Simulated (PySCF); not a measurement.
**Spin–spin coupling calculation of C₄H₁₁AlO**

System: C₄H₁₁AlO, SMILES CCCC[O][AlH2].
Method: KT2/3-21G indirect spin-spin coupling, non-relativistic, gas phase (PySCF 2.14.0).

The geometry comes from this level: GFN2-xTB. It belongs to a series of runs on one base structure; here: KT2/3-21G; conv 1e-11. Figures and captions count atoms from 1; the log counts them from 0 in places.

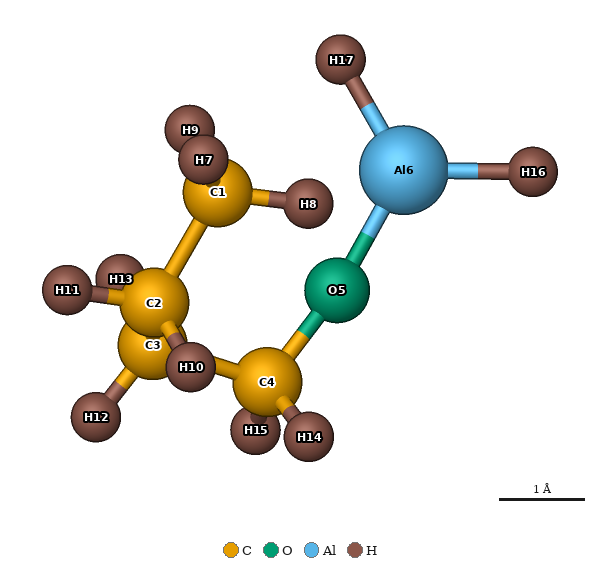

Figure 1. The structure (ball-and-stick view, seen at a tilt; atoms are numbered from 1 in the order of the input). Sticks mark near contacts.

### The input
```
{"job": {"kind": "j", "xc": "KT2", "basis": "3-21G", "scf": {"conv": 1e-11}}, "charge": 0, "multiplicity": 1}
C     -1.144985     0.581147     1.036530
C     -1.544227    -0.290116    -0.149716
C     -0.512281    -0.320216    -1.278899
C      0.801734    -1.014178    -0.915034
O      1.583913    -0.232902    -0.060722
Al     2.236421     0.820998     1.012814
H     -1.985978     0.698676     1.717382
H     -0.315837     0.141356     1.596349
H     -0.829124     1.567617     0.697376
H     -1.732987    -1.310169     0.193182
H     -2.480544     0.096139    -0.561175
H     -0.943685    -0.847882    -2.132515
H     -0.280169     0.701368    -1.586826
H      0.592910    -1.974121    -0.427911
H      1.373466    -1.208950    -1.831793
H      3.254963     0.281979     2.024444
H      1.919411     2.321285     0.955528
```

The first line tells a small driver script what to run in PySCF; the rest is the geometry in Å.

Run as:
```bash
OMP_NUM_THREADS=1 python <driver script> task.json out
```

### Output
```
final grid: 127024 points
cycle   1  E = -479.9652577323  dE =  1.474e-01  |g| = 8.855e-01  |ddm| = 3.530e+00
cycle   2  E = -478.5287776071  dE =  1.436e+00  |g| = 2.477e+00  |ddm| = 3.396e+00
cycle   3  E = -480.1014236695  dE = -1.573e+00  |g| = 3.098e-01  |ddm| = 2.986e+00
cycle   4  E = -480.1247828816  dE = -2.336e-02  |g| = 1.552e-01  |ddm| = 5.926e-01
cycle   5  E = -480.1306539456  dE = -5.871e-03  |g| = 2.723e-02  |ddm| = 1.971e-01
cycle   6  E = -480.1309116421  dE = -2.577e-04  |g| = 6.531e-03  |ddm| = 4.428e-02
cycle   7  E = -480.1309202719  dE = -8.630e-06  |g| = 2.211e-03  |ddm| = 7.110e-03
cycle   8  E = -480.1309215525  dE = -1.281e-06  |g| = 3.077e-04  |ddm| = 2.697e-03
cycle   9  E = -480.1309215839  dE = -3.137e-08  |g| = 6.705e-05  |ddm| = 6.033e-04
cycle  10  E = -480.1309215852  dE = -1.343e-09  |g| = 3.536e-05  |ddm| = 1.616e-04
cycle  11  E = -480.1309215856  dE = -3.217e-10  |g| = 5.353e-06  |ddm| = 4.781e-05
cycle  12  E = -480.1309215856  dE = -1.205e-11  |g| = 6.755e-07  |ddm| = 8.786e-06
cycle  13  E = -480.1309215856  dE = -1.705e-12  |g| = 3.340e-07  |ddm| = 1.766e-06
converged SCF energy = -480.1309215856

Indirect spin-spin couplings (Hz)
  i      j    bonds     total        FC       PSO       DSO        SD
  0 C    1 C    1     23.549    23.389    -0.037     0.196         -
  0 C    2 C    2     -1.576    -1.497    -0.095     0.016         -
  0 C    3 C    3      0.378     0.367     0.002     0.009         -
  0 C    4 O    4     -0.463    -0.507     0.073    -0.029         -
  0 C    6 H    1     97.654    95.862     1.047     0.744         -
  0 C    7 H    1     94.455    92.408     1.147     0.899         -
  0 C    8 H    1     98.233    96.400     1.003     0.830         -
  0 C    9 H    2     -2.756    -2.741     0.123    -0.137         -
  0 C   10 H    2     -3.353    -3.342     0.132    -0.143         -
  0 C   11 H    3      7.206     7.446     0.170    -0.410         -
  0 C   12 H    3      2.533     2.451     0.003     0.078         -
  0 C   13 H    4     -0.166    -0.156     0.021    -0.031         -
  0 C   15 H    6     -0.231    -0.092    -0.006    -0.133         -
  0 C   16 H    6      2.115     2.062    -0.059     0.113         -
  1 C    2 C    1     24.670    24.563    -0.118     0.225         -
  1 C    3 C    2     -1.758    -1.666    -0.124     0.032         -
  1 C    4 O    3      0.083     0.080     0.014    -0.011         -
  1 C    6 H    2     -2.815    -2.802     0.133    -0.146         -
  1 C    7 H    2     -3.551    -3.587     0.109    -0.072         -
  1 C    8 H    2     -3.512    -3.546     0.133    -0.098         -
  1 C    9 H    1    100.568    98.655     0.936     0.978         -
  1 C   10 H    1    101.040    99.148     0.950     0.943         -
  1 C   11 H    2     -2.495    -2.491     0.073    -0.078         -
  1 C   12 H    2     -2.631    -2.691     0.109    -0.049         -
  1 C   13 H    3      4.041     3.937    -0.034     0.138         -
  1 C   14 H    3      7.016     7.246     0.146    -0.376         -
  1 C   15 H    5     -0.176    -0.025     0.038    -0.189         -
  2 C    3 C    1     24.376    24.507    -0.378     0.247         -
  2 C    4 O    2     -0.799    -0.926     0.150    -0.023         -
  2 C    5 Al   3     -0.375    -0.272    -0.062    -0.041         -
  2 C    6 H    3      6.284     6.514     0.152    -0.381         -
  2 C    7 H    3      0.304     0.319    -0.019     0.005         -
  2 C    8 H    3      2.287     2.189    -0.027     0.124         -
  2 C    9 H    2     -2.776    -2.831     0.110    -0.055         -
  2 C   10 H    2     -3.035    -3.047     0.068    -0.055         -
  2 C   11 H    1     97.881    95.889     0.999     0.993         -
  2 C   12 H    1    103.333   101.383     0.889     1.062         -
  2 C   13 H    2     -0.516    -0.508     0.031    -0.039         -
  2 C   14 H    2     -1.103    -1.030    -0.019    -0.054         -
  3 C    4 O    1      8.295     8.653    -0.191    -0.168         -
  3 C    5 Al   2      0.652     1.385    -0.608    -0.125         -
  3 C    6 H    4     -0.500    -0.339     0.123    -0.284         -
  3 C    9 H    3      2.481     2.423    -0.069     0.127         -
  3 C   10 H    3      7.483     7.699     0.143    -0.359         -
  3 C   11 H    2      0.546     0.499     0.046     0.001         -
  3 C   12 H    2     -4.456    -4.503     0.023     0.024         -
  3 C   13 H    1    108.320   106.992     0.207     1.120         -
  3 C   14 H    1    108.647   107.324     0.242     1.080         -
  3 C   15 H    3      0.895     1.214     0.002    -0.321         -
  3 C   16 H    3     -0.026     0.262     0.003    -0.291         -
  4 O    6 H    5     -0.361    -0.426    -0.049     0.115         -
  4 O    7 H    5     -1.127    -1.064     0.207    -0.269         -
  4 O   11 H    3     -6.670    -6.917     0.045     0.203         -
  4 O   12 H    3     -2.472    -2.353    -0.005    -0.113         -
  4 O   13 H    2     -2.555    -2.235    -0.331     0.011         -
  4 O   14 H    2     -1.454    -1.088    -0.385     0.020         -
  4 O   15 H    2    -11.561   -12.042     0.314     0.167         -
  4 O   16 H    2     -6.154    -6.735     0.395     0.186         -
  5 Al   6 H    6     -0.367    -0.280     0.071    -0.159         -
  5 Al  10 H    5     -0.309    -0.153     0.087    -0.243         -
  5 Al  11 H    4      0.202     0.437     0.107    -0.342         -
  5 Al  12 H    4     -0.182    -0.016    -0.142    -0.024         -
  5 Al  13 H    3      0.557     0.917     0.001    -0.361         -
  5 Al  14 H    3      3.240     3.537     0.103    -0.400         -
  5 Al  15 H    1    189.312   190.461    -1.467     0.318         -
  5 Al  16 H    1    182.658   183.792    -1.473     0.338         -
  6 H    7 H    2    -13.974   -12.911     0.984    -2.047         -
  6 H    8 H    2    -14.241   -12.981     1.013    -2.273         -
  6 H    9 H    3      0.853     1.248     0.169    -0.563         -
  6 H   10 H    3      4.336     4.485    -0.033    -0.116         -
  6 H   12 H    4     -1.200    -0.467     0.544    -1.278         -
  6 H   13 H    5     -0.437     0.042     0.376    -0.854         -
  6 H   14 H    5     -0.309     0.548     0.645    -1.502         -
  6 H   15 H    7     -0.572    -0.047     0.172    -0.696         -
  7 H    8 H    2    -13.073   -12.236     0.869    -1.705         -
  7 H    9 H    3      4.444     4.470    -0.081     0.055         -
  7 H   10 H    3     10.619    12.145     1.014    -2.540         -
  7 H   11 H    4     -1.555    -0.677     0.672    -1.549         -
  7 H   12 H    4     -0.549    -0.237     0.199    -0.511         -
  7 H   13 H    5      0.445    -0.013    -0.383     0.841         -
  7 H   14 H    5     -0.735     0.045     0.482    -1.261         -
  7 H   16 H    7      0.484     0.250    -0.314     0.549         -
  8 H    9 H    3      9.626    11.205     1.038    -2.617         -
  8 H   10 H    3      1.295     1.682     0.168    -0.556         -
  8 H   11 H    4     -1.234    -0.486     0.591    -1.339         -
  8 H   12 H    4      0.433    -0.566    -0.787     1.785         -
  8 H   13 H    5     -0.640    -0.028     0.429    -1.042         -
  8 H   14 H    5     -0.463     0.180     0.453    -1.097         -
  8 H   15 H    7     -0.791    -0.043     0.010    -0.759         -
  8 H   16 H    7      1.056    -0.019    -0.525     1.600         -
  9 H   10 H    2    -14.198   -13.244     0.956    -1.910         -
  9 H   11 H    3      1.365     1.583     0.104    -0.321         -
  9 H   12 H    3      8.412     9.929     1.081    -2.597         -
  9 H   13 H    4      0.380    -0.607    -0.784     1.772         -
  9 H   14 H    4     -1.044    -0.353     0.520    -1.211         -
  9 H   15 H    6     -0.411     0.050     0.125    -0.586         -
  9 H   16 H    6     -0.476     0.052     0.286    -0.814         -
 10 H   11 H    3      3.759     3.781    -0.091     0.069         -
 10 H   12 H    3      1.468     1.667     0.087    -0.285         -
 10 H   13 H    4     -1.173    -0.465     0.605    -1.313         -
 10 H   14 H    4      0.941     1.729     0.743    -1.531         -
 10 H   15 H    6     -0.436     0.248     0.304    -0.988         -
 10 H   16 H    6     -0.319    -0.020     0.234    -0.533         -
 11 H   12 H    2    -14.462   -13.588     0.959    -1.832         -
 11 H   13 H    3     -0.076     0.194     0.217    -0.488         -
 11 H   14 H    3      2.908     2.742    -0.133     0.299         -
 11 H   15 H    5     -0.222     0.570     0.329    -1.121         -
 11 H   16 H    5     -0.730    -0.165     0.324    -0.888         -
 12 H   13 H    3      7.036     8.570     1.045    -2.579         -
 12 H   14 H    3      1.271     1.487     0.170    -0.386         -
 12 H   15 H    5     -0.923    -0.000     0.131    -1.054         -
 12 H   16 H    5      0.440     0.111    -0.305     0.634         -
 13 H   14 H    2    -12.668   -11.789     0.851    -1.731         -
 13 H   15 H    4     -1.173    -0.621     0.037    -0.589         -
 13 H   16 H    4     -0.484     0.637     0.301    -1.422         -
 14 H   15 H    4     -2.044    -1.193     0.190    -1.041         -
 14 H   16 H    4     -1.850    -0.991     0.205    -1.064         -
 15 H   16 H    2     41.719    43.764     0.043    -2.087         -
```

### Results in brief

- outcome: converged
- total energy: −480.130922 hartree
- HOMO: −5.73 eV
- LUMO: −1.34 eV
- dipole moment: 1.85 D
- hardware: 1 CPU thread, shared host
- wall time: 11 s
- peak memory: 0.46 GiB

Settings chosen away from the usual ones: KT2/3-21G; conv 1e-11.

Hardware: one thread of Arm Neoverse V1. The machine was shared with other jobs.
